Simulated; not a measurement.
Run report: CH₇FOSSi, molecular dynamics (part 1 of 3)

The run: molecular dynamics of CH₇FOSSi. Method and program: RKS PBE0/def2-SVP.

It belongs to a series of runs on one base structure; here: dynamics from the highest image of the converged band. Figures and captions count atoms from 1; the log counts them from 0 in places.

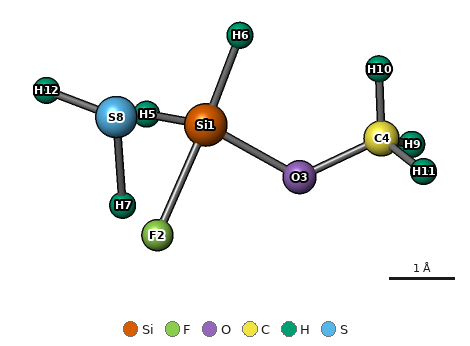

Fig. 1: The structure as given in the input (ball-and-stick view, seen at a tilt; atoms are numbered from 1 in the order of the input). Bond lengths as drawn: C–H 1.10 to 1.11 Å, C–O 1.40 Å, F–Si 1.88 Å, H–S 1.35 to 1.57 Å, H–Si 1.49 to 1.51 Å and O–Si 1.66 Å.

**The input**
```yaml
crystal:
  periodic: [false, false, false]
  atoms:
    - { symbol: Si, position_ang: [0.147994, -0.520456, 0.404212] }
    - { symbol: F, position_ang: [0.608949, -1.662347, -1.018381] }
    - { symbol: O, position_ang: [-0.921826, 0.162456, -0.667877] }
    - { symbol: C, position_ang: [-1.593653, 1.375189, -0.481145] }
    - { symbol: H, position_ang: [-0.212283, -1.718416, 1.210569] }
    - { symbol: H, position_ang: [0.238198, 0.608252, 1.397642] }
    - { symbol: H, position_ang: [1.758855, -1.389735, -0.798695] }
    - { symbol: S, position_ang: [2.60266, -0.500772, 0.179475] }
    - { symbol: H, position_ang: [-2.673168, 1.195648, -0.344291] }
    - { symbol: H, position_ang: [-1.224795, 1.931527, 0.400547] }
    - { symbol: H, position_ang: [-1.463941, 2.010167, -1.372543] }
    - { symbol: H, position_ang: [2.733009, -1.491612, 1.090387] }
basis:
  gaussian: { orbitals: def2-SVP }
hamiltonian:
  xc: pbe0
md:
  timestep: 0.5
  n_steps: 149
  ensemble: nve
  temperature: 100.0
  initial_velocities: maxwell_boltzmann
  seed: 10578
```

Machine: 2 threads of Intel Xeon @ 2.50GHz (Skylake/Cascade Lake), 64 GiB of memory available, shared host.

Run as:
```bash
dft run input.yaml --threads 2 --pin off --max-ram 3072MiB --backend cpu --events-out ev --progress --plain --runs-dir out
```

**Log**
```
Engine: dft, x86_64-unknown-linux-gnu
Functional definition: PBE0
  parameter a = 0.25
  parameter kappa = 0.804
  parameter beta = 0.06672455060314922
  exchange = (1 - a)*pbe_x(kappa = kappa, mu = beta*pi^2/3) + a*exact_x
  correlation = pbe_c(beta = beta)
1177 factors; integrals over basis functions are off by at most 3.4e-4 eV
mean field evaluation 1: about -24600.4755 eV, gradient 4.7e1 eV
mean field evaluation 2: about -24593.9723 eV, gradient 7.6e1 eV
mean field evaluation 4: about -24604.8064 eV, gradient 3.0e0 eV
mean field evaluation 8: about -24604.8397 eV, gradient 4.0e-2 eV
mean field -24604.83971818 eV, -904.2111818839 hartree, gradient 5.4e-5 eV, S^2 0.000000; 0 other end points of the search recorded, 0 dependent functions left out
the calculation of the forces begins
reference -24604.83974537 eV, -904.2111828829 hartree; 30, 30 occupied and 83, 83 virtual orbitals, 1177 factors
md step     0: t =     0.00 fs  T =   100.0 K  F+E_penalty+E_count = -24604.83971818 eV  E_kin = 0.129260 eV  conserved = -24604.71045818 eV  (26 SCF iters)
these checks for a lower state are left out or cut short: starts, cluster_reference, orbital_swaps, neighbouring_geometries, increment
1177 factors; integrals over basis functions are off by at most 3.4e-4 eV
mean field evaluation 16: about -24604.8175 eV, gradient 7.4e-1 eV
mean field -24604.83561741 eV, -904.2110311833 hartree, gradient 1.1e-5 eV, S^2 0.000000; 0 other end points of the search recorded, 0 dependent functions left out
the calculation of the forces begins
reference -24604.83564456 eV, -904.2110321809 hartree; 30, 30 occupied and 83, 83 virtual orbitals, 1177 factors
md step     1: t =     0.50 fs  T =    96.9 K  F+E_penalty+E_count = -24604.83561741 eV  E_kin = 0.125243 eV  conserved = -24604.71037407 eV  (31 SCF iters)
[... from here on the SCF iterations and repeated set-up lines of each step are left out, up to the last step ...]
md step     2: t =     1.00 fs  T =    88.4 K  F+E_penalty+E_count = -24604.82443254 eV  E_kin = 0.114234 eV  conserved = -24604.71019854 eV  (31 SCF iters)
md step     3: t =     1.50 fs  T =    76.5 K  F+E_penalty+E_count = -24604.80885178 eV  E_kin = 0.098867 eV  conserved = -24604.70998506 eV  (30 SCF iters)
md step     4: t =     2.00 fs  T =    63.8 K  F+E_penalty+E_count = -24604.79220367 eV  E_kin = 0.082419 eV  conserved = -24604.70978463 eV  (24 SCF iters)
md step     5: t =     2.50 fs  T =    52.6 K  F+E_penalty+E_count = -24604.77764339 eV  E_kin = 0.068006 eV  conserved = -24604.70963743 eV  (24 SCF iters)
md step     6: t =     3.00 fs  T =    44.8 K  F+E_penalty+E_count = -24604.76750008 eV  E_kin = 0.057931 eV  conserved = -24604.70956916 eV  (24 SCF iters)
md step     7: t =     3.50 fs  T =    41.2 K  F+E_penalty+E_count = -24604.76285798 eV  E_kin = 0.053269 eV  conserved = -24604.70958931 eV  (23 SCF iters)
md step     8: t =     4.00 fs  T =    41.6 K  F+E_penalty+E_count = -24604.76340267 eV  E_kin = 0.053713 eV  conserved = -24604.70968950 eV  (24 SCF iters)
md step     9: t =     4.50 fs  T =    44.6 K  F+E_penalty+E_count = -24604.76755314 eV  E_kin = 0.057706 eV  conserved = -24604.70984673 eV  (24 SCF iters)
md step    10: t =     5.00 fs  T =    48.6 K  F+E_penalty+E_count = -24604.77286716 eV  E_kin = 0.062849 eV  conserved = -24604.71001854 eV  (25 SCF iters)
md step    11: t =     5.50 fs  T =    51.5 K  F+E_penalty+E_count = -24604.77671013 eV  E_kin = 0.066557 eV  conserved = -24604.71015333 eV  (24 SCF iters)
md step    12: t =     6.00 fs  T =    51.7 K  F+E_penalty+E_count = -24604.77707004 eV  E_kin = 0.066869 eV  conserved = -24604.71020153 eV  (25 SCF iters)
md step    13: t =     6.50 fs  T =    48.9 K  F+E_penalty+E_count = -24604.77331572 eV  E_kin = 0.063180 eV  conserved = -24604.71013579 eV  (25 SCF iters)
md step    14: t =     7.00 fs  T =    43.8 K  F+E_penalty+E_count = -24604.76658320 eV  E_kin = 0.056611 eV  conserved = -24604.70997260 eV  (25 SCF iters)
md step    15: t =     7.50 fs  T =    38.5 K  F+E_penalty+E_count = -24604.75948342 eV  E_kin = 0.049706 eV  conserved = -24604.70977733 eV  (25 SCF iters)
md step    16: t =     8.00 fs  T =    35.1 K  F+E_penalty+E_count = -24604.75507224 eV  E_kin = 0.045432 eV  conserved = -24604.70964071 eV  (23 SCF iters)
md step    17: t =     8.50 fs  T =    35.5 K  F+E_penalty+E_count = -24604.75546111 eV  E_kin = 0.045829 eV  conserved = -24604.70963250 eV  (24 SCF iters)
md step    18: t =     9.00 fs  T =    39.5 K  F+E_penalty+E_count = -24604.76078232 eV  E_kin = 0.051025 eV  conserved = -24604.70975690 eV  (24 SCF iters)
md step    19: t =     9.50 fs  T =    45.8 K  F+E_penalty+E_count = -24604.76912440 eV  E_kin = 0.059174 eV  conserved = -24604.70995089 eV  (23 SCF iters)
md step    20: t =    10.00 fs  T =    52.1 K  F+E_penalty+E_count = -24604.77746231 eV  E_kin = 0.067336 eV  conserved = -24604.71012669 eV  (27 SCF iters)
md step    21: t =    10.50 fs  T =    56.3 K  F+E_penalty+E_count = -24604.78299979 eV  E_kin = 0.072782 eV  conserved = -24604.71021761 eV  (24 SCF iters)
md step    22: t =    11.00 fs  T =    57.3 K  F+E_penalty+E_count = -24604.78421383 eV  E_kin = 0.074010 eV  conserved = -24604.71020364 eV  (24 SCF iters)
md step    23: t =    11.50 fs  T =    55.0 K  F+E_penalty+E_count = -24604.78120356 eV  E_kin = 0.071097 eV  conserved = -24604.71010652 eV  (23 SCF iters)
md step    24: t =    12.00 fs  T =    50.6 K  F+E_penalty+E_count = -24604.77539046 eV  E_kin = 0.065421 eV  conserved = -24604.70996961 eV  (24 SCF iters)
md step    25: t =    12.50 fs  T =    45.7 K  F+E_penalty+E_count = -24604.76886404 eV  E_kin = 0.059027 eV  conserved = -24604.70983740 eV  (23 SCF iters)
md step    26: t =    13.00 fs  T =    41.7 K  F+E_penalty+E_count = -24604.76368140 eV  E_kin = 0.053937 eV  conserved = -24604.70974456 eV  (23 SCF iters)
md step    27: t =    13.50 fs  T =    39.9 K  F+E_penalty+E_count = -24604.76130965 eV  E_kin = 0.051600 eV  conserved = -24604.70970950 eV  (23 SCF iters)
md step    28: t =    14.00 fs  T =    40.7 K  F+E_penalty+E_count = -24604.76229770 eV  E_kin = 0.052558 eV  conserved = -24604.70973970 eV  (23 SCF iters)
md step    29: t =    14.50 fs  T =    43.6 K  F+E_penalty+E_count = -24604.76616530 eV  E_kin = 0.056337 eV  conserved = -24604.70982860 eV  (24 SCF iters)
md step    30: t =    15.00 fs  T =    47.6 K  F+E_penalty+E_count = -24604.77150845 eV  E_kin = 0.061551 eV  conserved = -24604.70995745 eV  (25 SCF iters)
md step    31: t =    15.50 fs  T =    51.2 K  F+E_penalty+E_count = -24604.77630344 eV  E_kin = 0.066207 eV  conserved = -24604.71009656 eV  (24 SCF iters)
md step    32: t =    16.00 fs  T =    52.8 K  F+E_penalty+E_count = -24604.77839843 eV  E_kin = 0.068192 eV  conserved = -24604.71020636 eV  (25 SCF iters)
md step    33: t =    16.50 fs  T =    51.0 K  F+E_penalty+E_count = -24604.77615452 eV  E_kin = 0.065912 eV  conserved = -24604.71024218 eV  (25 SCF iters)
md step    34: t =    17.00 fs  T =    45.6 K  F+E_penalty+E_count = -24604.76912490 eV  E_kin = 0.058952 eV  conserved = -24604.71017271 eV  (25 SCF iters)
md step    35: t =    17.50 fs  T =    37.5 K  F+E_penalty+E_count = -24604.75852484 eV  E_kin = 0.048528 eV  conserved = -24604.70999709 eV  (24 SCF iters)
md step    36: t =    18.00 fs  T =    29.0 K  F+E_penalty+E_count = -24604.74719662 eV  E_kin = 0.037434 eV  conserved = -24604.70976221 eV  (25 SCF iters)
md step    37: t =    18.50 fs  T =    22.7 K  F+E_penalty+E_count = -24604.73884940 eV  E_kin = 0.029294 eV  conserved = -24604.70955507 eV  (24 SCF iters)
md step    38: t =    19.00 fs  T =    21.1 K  F+E_penalty+E_count = -24604.73670883 eV  E_kin = 0.027242 eV  conserved = -24604.70946661 eV  (23 SCF iters)
md step    39: t =    19.50 fs  T =    25.2 K  F+E_penalty+E_count = -24604.74214302 eV  E_kin = 0.032603 eV  conserved = -24604.70954010 eV  (23 SCF iters)
md step    40: t =    20.00 fs  T =    34.2 K  F+E_penalty+E_count = -24604.75401189 eV  E_kin = 0.044267 eV  conserved = -24604.70974442 eV  (23 SCF iters)
md step    41: t =    20.50 fs  T =    45.8 K  F+E_penalty+E_count = -24604.76913063 eV  E_kin = 0.059137 eV  conserved = -24604.70999396 eV  (25 SCF iters)
md step    42: t =    21.00 fs  T =    56.8 K  F+E_penalty+E_count = -24604.78356976 eV  E_kin = 0.073373 eV  conserved = -24604.71019644 eV  (24 SCF iters)
md step    43: t =    21.50 fs  T =    64.8 K  F+E_penalty+E_count = -24604.79407568 eV  E_kin = 0.083780 eV  conserved = -24604.71029551 eV  (27 SCF iters)
md step    44: t =    22.00 fs  T =    68.6 K  F+E_penalty+E_count = -24604.79897072 eV  E_kin = 0.088687 eV  conserved = -24604.71028349 eV  (30 SCF iters)
md step    45: t =    22.50 fs  T =    68.2 K  F+E_penalty+E_count = -24604.79831719 eV  E_kin = 0.088129 eV  conserved = -24604.71018849 eV  (30 SCF iters)
md step    46: t =    23.00 fs  T =    64.6 K  F+E_penalty+E_count = -24604.79351582 eV  E_kin = 0.083463 eV  conserved = -24604.71005310 eV  (30 SCF iters)
md step    47: t =    23.50 fs  T =    59.4 K  F+E_penalty+E_count = -24604.78665606 eV  E_kin = 0.076738 eV  conserved = -24604.70991761 eV  (24 SCF iters)
md step    48: t =    24.00 fs  T =    54.2 K  F+E_penalty+E_count = -24604.77987926 eV  E_kin = 0.070070 eV  conserved = -24604.70980941 eV  (25 SCF iters)
md step    49: t =    24.50 fs  T =    50.4 K  F+E_penalty+E_count = -24604.77490275 eV  E_kin = 0.065155 eV  conserved = -24604.70974783 eV  (25 SCF iters)
md step    50: t =    25.00 fs  T =    48.7 K  F+E_penalty+E_count = -24604.77271736 eV  E_kin = 0.062977 eV  conserved = -24604.70974003 eV  (24 SCF iters)
md step    51: t =    25.50 fs  T =    49.3 K  F+E_penalty+E_count = -24604.77346153 eV  E_kin = 0.063677 eV  conserved = -24604.70978412 eV  (24 SCF iters)
md step    52: t =    26.00 fs  T =    51.5 K  F+E_penalty+E_count = -24604.77644825 eV  E_kin = 0.066579 eV  conserved = -24604.70986957 eV  (24 SCF iters)
md step    53: t =    26.50 fs  T =    54.4 K  F+E_penalty+E_count = -24604.78035046 eV  E_kin = 0.070376 eV  conserved = -24604.70997456 eV  (24 SCF iters)
md step    54: t =    27.00 fs  T =    56.9 K  F+E_penalty+E_count = -24604.78356651 eV  E_kin = 0.073501 eV  conserved = -24604.71006592 eV  (24 SCF iters)
md step    55: t =    27.50 fs  T =    57.7 K  F+E_penalty+E_count = -24604.78475162 eV  E_kin = 0.074646 eV  conserved = -24604.71010536 eV  (24 SCF iters)
md step    56: t =    28.00 fs  T =    56.7 K  F+E_penalty+E_count = -24604.78340557 eV  E_kin = 0.073341 eV  conserved = -24604.71006464 eV  (25 SCF iters)
md step    57: t =    28.50 fs  T =    54.4 K  F+E_penalty+E_count = -24604.78027851 eV  E_kin = 0.070333 eV  conserved = -24604.70994532 eV  (25 SCF iters)
md step    58: t =    29.00 fs  T =    52.2 K  F+E_penalty+E_count = -24604.77729905 eV  E_kin = 0.067506 eV  conserved = -24604.70979306 eV  (25 SCF iters)
md step    59: t =    29.50 fs  T =    52.0 K  F+E_penalty+E_count = -24604.77685816 eV  E_kin = 0.067176 eV  conserved = -24604.70968226 eV  (25 SCF iters)
md step    60: t =    30.00 fs  T =    54.9 K  F+E_penalty+E_count = -24604.78066807 eV  E_kin = 0.070990 eV  conserved = -24604.70967816 eV  (23 SCF iters)
md step    61: t =    30.50 fs  T =    61.1 K  F+E_penalty+E_count = -24604.78878102 eV  E_kin = 0.078986 eV  conserved = -24604.70979454 eV  (23 SCF iters)
md step    62: t =    31.00 fs  T =    69.2 K  F+E_penalty+E_count = -24604.79938785 eV  E_kin = 0.089405 eV  conserved = -24604.70998267 eV  (23 SCF iters)
md step    63: t =    31.50 fs  T =    76.9 K  F+E_penalty+E_count = -24604.80955991 eV  E_kin = 0.099402 eV  conserved = -24604.71015841 eV  (29 SCF iters)
md step    64: t =    32.00 fs  T =    82.2 K  F+E_penalty+E_count = -24604.81651155 eV  E_kin = 0.106259 eV  conserved = -24604.71025222 eV  (29 SCF iters)
md step    65: t =    32.50 fs  T =    83.9 K  F+E_penalty+E_count = -24604.81868416 eV  E_kin = 0.108447 eV  conserved = -24604.71023739 eV  (28 SCF iters)
md step    66: t =    33.00 fs  T =    82.1 K  F+E_penalty+E_count = -24604.81619431 eV  E_kin = 0.106063 eV  conserved = -24604.71013111 eV  (29 SCF iters)
md step    67: t =    33.50 fs  T =    77.8 K  F+E_penalty+E_count = -24604.81060398 eV  E_kin = 0.100628 eV  conserved = -24604.70997620 eV  (25 SCF iters)
md step    68: t =    34.00 fs  T =    73.1 K  F+E_penalty+E_count = -24604.80427341 eV  E_kin = 0.094453 eV  conserved = -24604.70982078 eV  (25 SCF iters)
md step    69: t =    34.50 fs  T =    69.6 K  F+E_penalty+E_count = -24604.79961609 eV  E_kin = 0.089914 eV  conserved = -24604.70970247 eV  (25 SCF iters)
md step    70: t =    35.00 fs  T =    68.7 K  F+E_penalty+E_count = -24604.79848992 eV  E_kin = 0.088846 eV  conserved = -24604.70964390 eV  (25 SCF iters)
md step    71: t =    35.50 fs  T =    71.3 K  F+E_penalty+E_count = -24604.80182092 eV  E_kin = 0.092168 eV  conserved = -24604.70965276 eV  (25 SCF iters)
md step    72: t =    36.00 fs  T =    77.2 K  F+E_penalty+E_count = -24604.80946810 eV  E_kin = 0.099744 eV  conserved = -24604.70972402 eV  (25 SCF iters)
md step    73: t =    36.50 fs  T =    85.5 K  F+E_penalty+E_count = -24604.82029895 eV  E_kin = 0.110457 eV  conserved = -24604.70984243 eV  (24 SCF iters)
md step    74: t =    37.00 fs  T =    94.7 K  F+E_penalty+E_count = -24604.83244469 eV  E_kin = 0.122462 eV  conserved = -24604.70998225 eV  (30 SCF iters)
md step    75: t =    37.50 fs  T =   103.4 K  F+E_penalty+E_count = -24604.84372368 eV  E_kin = 0.133615 eV  conserved = -24604.71010894 eV  (30 SCF iters)
md step    76: t =    38.00 fs  T =   109.9 K  F+E_penalty+E_count = -24604.85220694 eV  E_kin = 0.142025 eV  conserved = -24604.71018178 eV  (30 SCF iters)
md step    77: t =    38.50 fs  T =   113.5 K  F+E_penalty+E_count = -24604.85685327 eV  E_kin = 0.146687 eV  conserved = -24604.71016668 eV  (30 SCF iters)
md step    78: t =    39.00 fs  T =   114.5 K  F+E_penalty+E_count = -24604.85802662 eV  E_kin = 0.147974 eV  conserved = -24604.71005310 eV  (30 SCF iters)
md step    79: t =    39.50 fs  T =   114.3 K  F+E_penalty+E_count = -24604.85762562 eV  E_kin = 0.147756 eV  conserved = -24604.70986959 eV  (30 SCF iters)
md step    80: t =    40.00 fs  T =   115.2 K  F+E_penalty+E_count = -24604.85859416 eV  E_kin = 0.148908 eV  conserved = -24604.70968599 eV  (30 SCF iters)
md step    81: t =    40.50 fs  T =   119.3 K  F+E_penalty+E_count = -24604.86383478 eV  E_kin = 0.154249 eV  conserved = -24604.70958578 eV  (30 SCF iters)
md step    82: t =    41.00 fs  T =   127.9 K  F+E_penalty+E_count = -24604.87495394 eV  E_kin = 0.165336 eV  conserved = -24604.70961783 eV  (31 SCF iters)
md step    83: t =    41.50 fs  T =   140.6 K  F+E_penalty+E_count = -24604.89151706 eV  E_kin = 0.181749 eV  conserved = -24604.70976775 eV  (30 SCF iters)
md step    84: t =    42.00 fs  T =   155.7 K  F+E_penalty+E_count = -24604.91126097 eV  E_kin = 0.201295 eV  conserved = -24604.70996625 eV  (31 SCF iters)
md step    85: t =    42.50 fs  T =   171.0 K  F+E_penalty+E_count = -24604.93114424 eV  E_kin = 0.221016 eV  conserved = -24604.71012854 eV  (27 SCF iters)
md step    86: t =    43.00 fs  T =   184.5 K  F+E_penalty+E_count = -24604.94863575 eV  E_kin = 0.238437 eV  conserved = -24604.71019849 eV  (31 SCF iters)
md step    87: t =    43.50 fs  T =   195.3 K  F+E_penalty+E_count = -24604.96259512 eV  E_kin = 0.252429 eV  conserved = -24604.71016576 eV  (30 SCF iters)
md step    88: t =    44.00 fs  T =   203.8 K  F+E_penalty+E_count = -24604.97345799 eV  E_kin = 0.263398 eV  conserved = -24604.71006038 eV  (30 SCF iters)
```

Cost: the PBE0/def2-SVP dynamics run behind this (12 atoms in its input) took 11 min on 2 threads of Intel Xeon Platinum 8259CL (Skylake/Cascade Lake). The machine was shared, and the program was a development build.
